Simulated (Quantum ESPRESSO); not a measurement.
# Band gap under strain: puckered GeS monolayer

Runs of a puckered GeS monolayer, by LDA in Quantum ESPRESSO; each point is a run of its own.

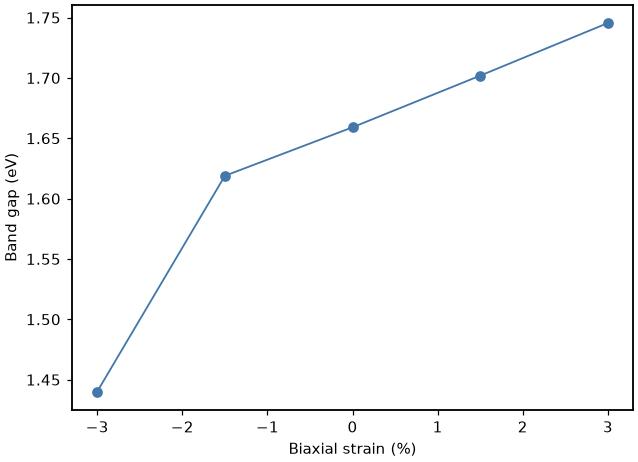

The gap is 1.66 eV in the starting cell, from which the strain counts, 1.44 eV at −3 % and 1.75 eV at +3 %. Among these cells the one at −3 % has the lowest energy, so the starting cell isn't quite the equilibrium of this functional. The gaps are taken between the mesh's k-points, so a finer mesh can make them a little smaller.

| Biaxial strain (%) | Band gap (eV) |
| --- | --- |
| −3 | 1.44 |
| −1.5 | 1.62 |
| 0 | 1.66 |
| 1.5 | 1.70 |
| 3 | 1.75 |

Unless a measurement is named, the values are calculated.

Run time: 17 min on 2 MPI ranks of Arm Neoverse V1, shared host (Quantum ESPRESSO, whole script of 5 runs, LDA, GeS, k-mesh 8×12×1, cutoff 40 Ry).

[This study's Quantum ESPRESSO runs used version 7.5.]
